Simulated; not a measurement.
# The stack of 1T-PbSeTe under 1T-ZrS2, shifted by a third of the diagonal under a gate, part 3 of 3

Aim: charge, voltage and capacitance of the stack of 1T-PbSeTe under 1T-ZrS2, shifted by a third of the diagonal in a field-effect set-up.

Plane-wave DFT, PBE-D3(BJ), built-in PAW.

So far. Step 7 (Gated layer, added electrons -2×10¹³ per cm²): Against the uncharged case this takes -2.03 V.

### Step 8. Gated layer, added electrons 6×10¹³ per cm²

Input file input.yaml:

```yaml
crystal:
  lattice:
    - [3.7249397932, 0.0, 0.0]
    - [-1.8624698966, 3.2258924885, 0.0]
    - [0.0, 0.0, 49.1564533943]
  atoms:
    - { symbol: Te, position: [0.6666666667, 0.3333333333, 0.3987268944] }
    - { symbol: Pb, position: [0.0, 0.0, 0.4495072821] }
    - { symbol: Se, position: [0.3333333333, 0.6666666667, 0.4849205203] }
    - { symbol: S, position: [0.0, 0.0, 0.5434547625] }
    - { symbol: Zr, position: [0.3333333333, 0.6666666667, 0.5723452037] }
    - { symbol: S, position: [0.6666666667, 0.3333333333, 0.6012731056] }
  periodic: [true, true, false]
  symmetry: { detect: true }
total_charge: -0.072098
kpoints:
  mp_grid: { grid: [48, 48, 1] }
  band_path:
    path: [[0, 0, 0], [0.5, 0, 0], [0.33333333, 0.33333333, 0], [0, 0, 0]]
    npoints: 16
hamiltonian:
  xc: pbe
  dispersion: d3bj
scf:
  occupations: { method: fermi_dirac, width: 0.02585 }
  convergence: { dr2_threshold: 1.0e-10 }
output:
  forces: true
  eigenvalues: true
  dos: { projected: true, e_range: [-3, 3], de: 0.01 }
  write_potential: true
  write_density: true
  volumetric_format: npy
  elf: true
external_charges:
  - { charge: 0, barrier: 10, axis: 3, height: 34.056, sigma: 0.25 }
  - { charge: 0.072098, axis: 3, height: 35.556, sigma: 0.5 }
```

Launch:

```console
$ dft run input.yaml --threads 8 --pin off --max-ram 12288MiB --backend cpu --events-out ev --progress --plain --runs-dir out
```

Numbers of over 12 decimals in the logs are rounded to 6 here.

The log of the run:

```text
[...]
Crystal: 6 atoms, lattice volume = 590.676 Å³
Basis set: ecut = 420 eV, 11613 PW (Γ), exchange–correlation on 50×50×720 points (8 copies of the dense FFT grid, shifted against one another)
Bands: 43, of which v1, the nominal top of the filled ones, is band 35 counted from 1 (34 counted from 0)
Symmetry: 6 space group operations
[...]
k-points: 217 of 2304 (time reversal used)
[...]
--- Band table (eV; the first three rows and the last of 217) ---
  k-point 0: bands = [... 31 lower, -2.5776, -2.5776, -2.0589, -1.9948, -1.9948, -1.0532, -1.0532, -0.9632, ... 4 higher]
  k-point 1: bands = [... 31 lower, -2.6217, -2.5843, -2.0552, -1.9786, -1.9741, -1.0938, -1.0614, -0.9541, ... 4 higher]
  k-point 2: bands = [... 31 lower, -2.7358, -2.6045, -2.0464, -1.9328, -1.9317, -1.1997, -1.0857, -0.9333, ... 4 higher]
  k-point 216: bands = [... 31 lower, -5.3436, -5.2148, -4.3474, -3.6234, -3.1792, -1.3948, -0.5555, -0.5141, ... 4 higher]
[key lines of the parts left out:]
SCF converged after 15 iterations
Free energy (F): -30349.871610 eV
Fermi energy:    -2.457336 eV
```

It took 2.2 min on 8 threads of Arm Neoverse V2, shared host; peak memory 4.1 GiB; 17 min of CPU time.

Running mean over a fixed 2.6 Å (it still follows the layers) of the planar mean; beyond a gate it holds the 10 eV model barrier. Electron's electrostatic potential energy less the Fermi level against z:

| z (Å) | electron's electrostatic potential energy less the Fermi level (eV) |
| --- | --- |
| 5.0 | 5.07 |
| 7.5 | 5.07 |
| 10.0 | 5.07 |
| 12.5 | 5.07 |
| 15.0 | 5.07 |
| 17.5 | 4.19 |
| 20.0 | -0.777 |
| 22.5 | -6.11 |
| 25.0 | 1.22 |
| 27.5 | -8.48 |
| 30.0 | -1.67 |
| 32.5 | 3.19 |
| 35.0 | 9.21 |
| 37.5 | 9.84 |
| 40.0 | 9.84 |
| 42.5 | 9.84 |
| 45.0 | 9.84 |

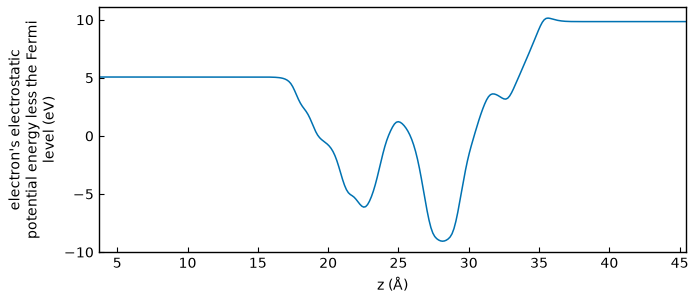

Electron's electrostatic potential energy less the Fermi level, plotted against z.

Against the uncharged case this takes +5.83 V.

### Step 9. Gated layer, added electrons -6×10¹³ per cm²

Edit input.yaml of step 8 so:

```diff
@@ -14,3 +14,3 @@
   symmetry: { detect: true }
-total_charge: -0.072098
+total_charge: 0.072098
 kpoints:
@@ -36,2 +36,2 @@
   - { charge: 0, barrier: 10, axis: 3, height: 34.056, sigma: 0.25 }
-  - { charge: 0.072098, axis: 3, height: 35.556, sigma: 0.5 }
+  - { charge: -0.072098, axis: 3, height: 35.556, sigma: 0.5 }
```

The log of the run:

```text
[...]
Crystal: 6 atoms, lattice volume = 590.676 Å³
Basis set: ecut = 420 eV, 11613 PW (Γ), exchange–correlation on 50×50×720 points (8 copies of the dense FFT grid, shifted against one another)
Bands: 42, of which v1, the nominal top of the filled ones, is band 35 counted from 1 (34 counted from 0)
Symmetry: 6 space group operations
[...]
k-points: 217 of 2304 (time reversal used)
[...]
--- Band table (eV; the first three rows and the last of 217) ---
  k-point 0: bands = [... 31 lower, -8.4865, -8.4865, -7.8398, -7.0544, -7.0544, -7.0393, -7.0393, -5.9819, ... 3 higher]
  k-point 1: bands = [... 31 lower, -8.5184, -8.4937, -7.8340, -7.0802, -7.0542, -7.0403, -7.0311, -5.9746, ... 3 higher]
  k-point 2: bands = [... 31 lower, -8.6004, -8.5149, -7.8288, -7.1777, -7.0767, -7.0168, -6.9848, -5.9532, ... 3 higher]
  k-point 216: bands = [... 31 lower, -10.5636, -10.2772, -9.9581, -9.5798, -9.0784, -6.4563, -5.7883, -5.5796, ... 3 higher]
[key lines of the parts left out:]
SCF converged after 17 iterations
Free energy (F): -30349.046170 eV
Fermi energy:    -8.442669 eV
```

Wall time 2.5 min (8 threads); peak memory 4 GiB; 20 min of CPU time.

The density of states has structure finer than the step of the table below, so its rows give means over 0.25 eV, whole bins alone (the curve runs from -3 to 1.99 eV). Peaks (eV: height): -2.760: 9.17, -2.640: 15.7, -2.440: 9.54, -2.350: 12.9, -1.630: 9.71, -1.270: 9.91, -0.400: 9.05.

Table of density of states by energy, zero at the Fermi level; means over each step:

| energy (eV) | density of states (states/eV a cell) |
| --- | --- |
| -2.75 | 7.21 |
| -2.50 | 6.90 |
| -2.25 | 5.39 |
| -2.00 | 5.14 |
| -1.75 | 5.67 |
| -1.50 | 6.85 |
| -1.25 | 6.64 |
| -1.00 | 4.20 |
| -0.75 | 2.94 |
| -0.50 | 4.66 |
| -0.25 | 3.60 |
| 0.00 | 2.97 |
| 0.25 | 2.03 |
| 0.50 | 1.83 |
| 0.75 | 1.49 |
| 1.00 | 1.43 |
| 1.25 | 2.14 |
| 1.50 | 2.95 |
| 1.75 | 2.58 |

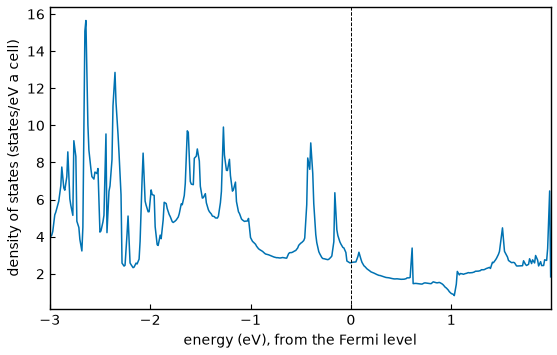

Density of states, plotted against energy.

Against the uncharged case this takes -6.13 V.

### Step 10. The series together

This step: plane-wave DFT, PBE-D3(BJ), built-in PAW; charging by gates.

The potential behind each gate is read from every run and counted from the uncharged case.

Voltage on the gate against the layer's Fermi level, from the uncharged case. Gate voltage against added electrons:

| added electrons (10¹³ per cm²) | gate voltage (V) |
| --- | --- |
| -6.00 | -6.13 |
| -2.00 | -2.03 |
| -0.50 | -0.505 |
| 0.00 | 0 |
| 0.50 | 0.502 |
| 2.00 | 1.99 |
| 6.00 | 5.83 |

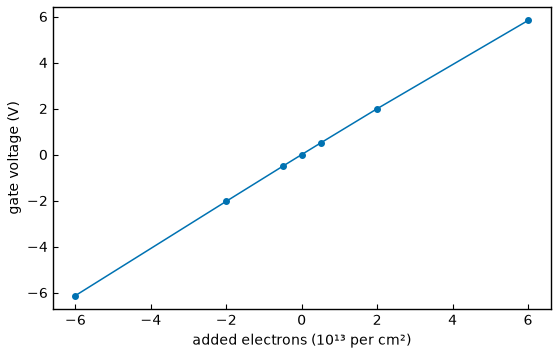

Gate voltage, plotted against added electrons.

Charge step over voltage step between neighbouring densities. Table of total capacitance by added electrons:

| added electrons (10¹³ per cm²) | total capacitance (µF/cm²) |
| --- | --- |
| -4.00 | 1.56 |
| -1.25 | 1.57 |
| -0.25 | 1.59 |
| 0.25 | 1.59 |
| 1.25 | 1.61 |
| 4.00 | 1.67 |

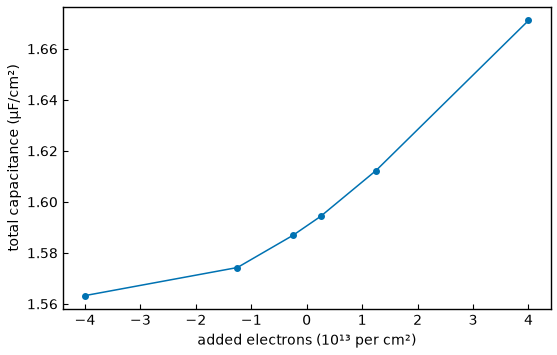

Total capacitance, plotted against added electrons.

Work function of the face away from the gate. Work function of the far face against added electrons:

```
added electrons (1e13 /cm²)  work function of the far face (eV)
                      -6.00                                5.08
                      -2.00                                5.08
                      -0.50                                5.08
                       0.00                                5.08
                       0.50                                5.08
                       2.00                                5.08
                       6.00                                5.07
```

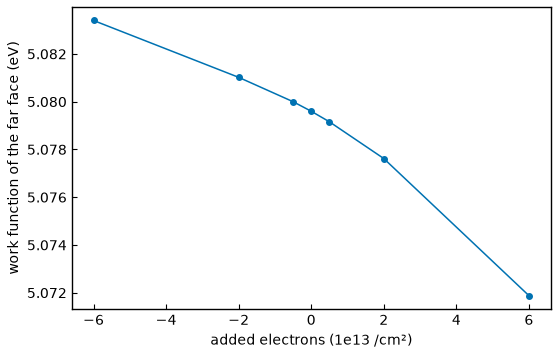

Work function of the far face, plotted against added electrons.

By hand: 10¹³ electrons per cm² are 0.001 e/Å², which by Gauss's law end a field of 0.181 V/Å. At 6×10¹³ holes per cm² the field towards a gate is 1.086 V/Å, which over the 6 Å from the outer atoms would drop 6.51 V; the run needs 6.13 V.

### Step 11. The same run with other settings

This step: plane-wave DFT, PBE-D3(BJ), built-in PAW.

An input spoilt on purpose, to show how the run answers: it repeats the earlier run at 0.5 × 10¹³ added electrons per cm² with crystal.atoms[0].spin to 2.0, and scf.max_iter set to 50.

Edit input.yaml of step 9 so:

```diff
@@ -6,3 +6,3 @@
   atoms:
-    - { symbol: Te, position: [0.6666666667, 0.3333333333, 0.3987268944] }
+    - { symbol: Te, position: [0.6666666667, 0.3333333333, 0.3987268944], spin: 2.0 }
     - { symbol: Pb, position: [0.0, 0.0, 0.4495072821] }
@@ -14,3 +14,3 @@
   symmetry: { detect: true }
-total_charge: 0.072098
+total_charge: -0.006008
 kpoints:
@@ -26,2 +26,3 @@
   convergence: { dr2_threshold: 1.0e-10 }
+  max_iter: 50
 output:
@@ -29,3 +30,2 @@
   eigenvalues: true
-  dos: { projected: true, e_range: [-3, 3], de: 0.01 }
   write_potential: true
@@ -33,5 +33,4 @@
   volumetric_format: npy
-  elf: true
 external_charges:
   - { charge: 0, barrier: 10, axis: 3, height: 34.056, sigma: 0.25 }
-  - { charge: -0.072098, axis: 3, height: 35.556, sigma: 0.5 }
+  - { charge: 0.006008, axis: 3, height: 35.556, sigma: 0.5 }
```

The log of the run:

```text
Error: inconsistent input (magnetization.spin_polarized): false but per-atom `spin:`, `per_species`, `initial_magnetization`, `magnetic_field`, or `spin_locking` is set
```

It took 0.02 s on 8 threads; peak memory 0.033 GiB.

The input was rejected at the start.

The program's message: “Error: inconsistent input (magnetization.spin_polarized): false but per-atom `spin:`, `per_species`, `initial_magnetization`, `magnetic_field`, or `spin_locking` is set”

The fault put into the input: a moment without spin polarisation.

### Step 12. A changed input: kpoints.mp_grid.shift = [0.5, 0.5, 0.0]

Another changed input: it repeats the earlier run at 0.5 × 10¹³ added electrons per cm² with kpoints.mp_grid.shift to [0.5, 0.5, 0.0].

Edit input.yaml of step 11 so:

```diff
@@ -6,3 +6,3 @@
   atoms:
-    - { symbol: Te, position: [0.6666666667, 0.3333333333, 0.3987268944], spin: 2.0 }
+    - { symbol: Te, position: [0.6666666667, 0.3333333333, 0.3987268944] }
     - { symbol: Pb, position: [0.0, 0.0, 0.4495072821] }
@@ -16,3 +16,3 @@
 kpoints:
-  mp_grid: { grid: [48, 48, 1] }
+  mp_grid: { grid: [48, 48, 1], shift: [0.5, 0.5, 0.0] }
   band_path:
@@ -26,3 +26,2 @@
   convergence: { dr2_threshold: 1.0e-10 }
-  max_iter: 50
 output:
```

The log of the run:

```text
Warning: crystal.symmetry: narrowed to the stabiliser of the k-point mesh — unitary ops 6 → 2; excluded 4 operations that carry a point of the 48×48×1 mesh (shift [0.5, 0.5, 0]) off the mesh (the run samples exactly the mesh kpoints.mp_grid names, as under crystal.symmetry.detect: false, and its converged state has the mesh's symmetry, not the crystal's; ε∞, the Born charges and the force constants of a linear response (`dielectric:` by the response, `phonons.method: dfpt`) are averaged over those of the crystal's operations that the state keeps within a tolerance, where `mesh_tensors`, `unaveraged_element` or `gamma_mean_max_change_ev_ang2` stands beside them; [rest of the remark cut]
[...]
Crystal: 6 atoms, lattice volume = 590.676 Å³
Basis set: ecut = 420 eV, 11613 PW (Γ), exchange–correlation on 50×50×720 points (8 copies of the dense FFT grid, shifted against one another)
Bands: 43, of which v1, the nominal top of the filled ones, is band 35 counted from 1 (34 counted from 0)
Symmetry: 2 space group operations
k-points: 600 of 2304 (time reversal used)
[...]
SCF iter   1: F=—  HF=-30350.919239 eV  |F-HF|=—  |Δ(HF+E_count)|=         —  Δρ=1.93e-2  dr2=1.48e1  ethr=3.10e-3  ⟨swp⟩=15.6  Hψ=173838  notcnv=0  defer=1
[...]
SCF iter  15: F=-30349.697169 eV  HF=-30349.697169 eV  |F-HF|=8.80e-10  |Δ(HF+E_count)|=  6.08e-10  Δρ=7.43e-8  dr2=8.67e-11  ethr=1.00e-12  ⟨swp⟩=24.3  Hψ=243872  notcnv=0
SCF 1 converged in 15 iterations: F = -30349.697169 eV  dr2 = 8.67e-11
[...]
SCF converged after 15 iterations
Free energy (F): -30349.697169 eV
[...]
Internal energy: -30349.691654 eV  (E = F + TS)
E sigma→0 (E₀):  -30349.694411 eV
Entropy (-TS):   -0.005516 eV (-0.919 meV/atom)
Fermi energy:    -5.124455 eV
[...]
--- Forces (eV/Å), atoms and charges each counted from 1 ---
  atom   1  Te    -0.00011717     0.00006765    -0.01839319
  atom   2  Pb     0.00012976    -0.00007492     0.04085920
  atom   3  Se    -0.00000551     0.00000318    -0.02136209
  atom   4  S     -0.00000792     0.00000458     0.01612556
  atom   5  Zr    -0.00000014     0.00000008    -0.03232257
  atom   6  S      0.00000097    -0.00000056     0.01515522
  external charge   1     0.00000000     0.00000000     0.00020627
  external charge   2     0.00000000     0.00000000    -0.00027177
  max |Σ_I F_I| component, the external charges' with the atoms': 3.37e-6 eV/Å
--- Band table (eV; the first three rows and the last of 600) ---
  k-point 0: bands = [... 31 lower, -5.2418, -5.2167, -4.6399, -4.3268, -4.3228, -3.7484, -3.7265, -3.2706, ... 4 higher]
  k-point 1: bands = [... 31 lower, -5.3315, -5.2340, -4.6235, -4.3027, -4.2836, -3.8355, -3.7470, -3.2532, ... 4 higher]
  k-point 2: bands = [... 31 lower, -5.4645, -5.2647, -4.6228, -4.2727, -4.2171, -3.9661, -3.7829, -3.2236, ... 4 higher]
  k-point 599: bands = [... 31 lower, -7.0467, -6.8450, -6.5045, -5.6243, -5.0333, -4.6840, -2.7446, -2.6382, ... 4 higher]
```

It took 5.7 min on 8 threads; peak memory 8.8 GiB; 45 min of CPU time.

Numbers from this step:

| Item | Value |
| --- | --- |
| energy at zero smearing | -30349.6944 eV |
| potential beyond the upper barrier and gate, less the barrier, from the Fermi level | 5.169 eV |

The electronic bands at the labelled points (eV, zero at the Fermi level):

```
point  band 32  band 33  band 34  band 35  band 36  band 37  band 38  band 39
    Γ    -0.09    -0.09     0.48     0.79     0.79     1.40     1.40     1.85
    M    -1.92    -1.72    -1.38    -0.50     0.09     0.44     2.38     2.49
    K    -2.57    -2.49    -1.81    -1.15    -0.69     1.39     2.24     2.27
    Γ    -0.09    -0.09     0.48     0.79     0.79     1.40     1.40     1.85
```

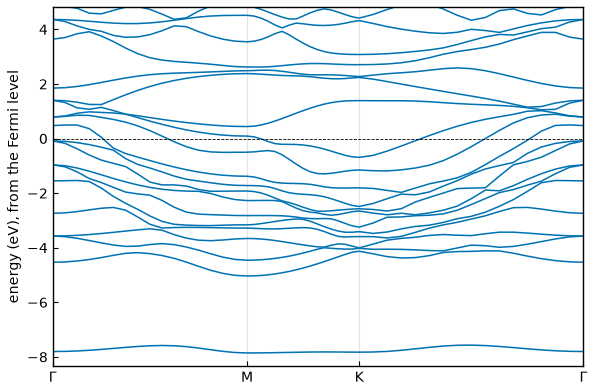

Electronic bands along the path.

```
                                                                                quantity  this run  earlier run  difference
potential beyond the upper barrier and gate, less the barrier, from the Fermi level (eV)     5.169        5.168      5.0e-4
```

Nothing in the table moves by 0.01 in its unit.

### Step 13. Summary of results

| Item | Value |
| --- | --- |
| gap with uncharged gates | none |
| gate voltage at 6×10¹³ holes per cm² | -6.13 V |
| gate voltage at 6×10¹³ electrons per cm² | +5.83 V |
| total capacitance near 4×10¹³ holes per cm² | 1.56 µF/cm² |

In words: Putting 6×10¹³ holes per cm² on the layer takes -6.13 V on the gate; how far the Fermi level moves against the bands is taken for single layers without spin and with an even electron count alone. Plates 6 Å apart would give 1.48 µF/cm² in vacuum; the computed total runs from 1.6 to 1.67 µF/cm². A value over that of the plates means that the screening charge has its centre outside the outer atoms; a low density of states works the other way. Few carriers sample few k-points, so the slopes at the lowest densities depend on the mesh and on the temperature. The gates are charged sheets behind model barriers, not atoms. The main runs have no spin polarisation; a magnetic state could lie lower and would change these results. Spin-orbit coupling is left out, which matters for the bands of elements this heavy.

[Logs are printed without paths, hosts, clocks, repeated set-up lines and the standing remarks that a program may print on its own settings, such as how far it seeks lower states.]

[Hosts, paths, dates, database ids (printed as entryN), source tags and the programs' standing remarks are cut or masked in the printed files.]

[Maps of the electrostatic potential energy from the program leave out the sawtooth potential of an applied field or a dipole correction, so their vacuum need not be flat; planar profiles and work functions include it.]
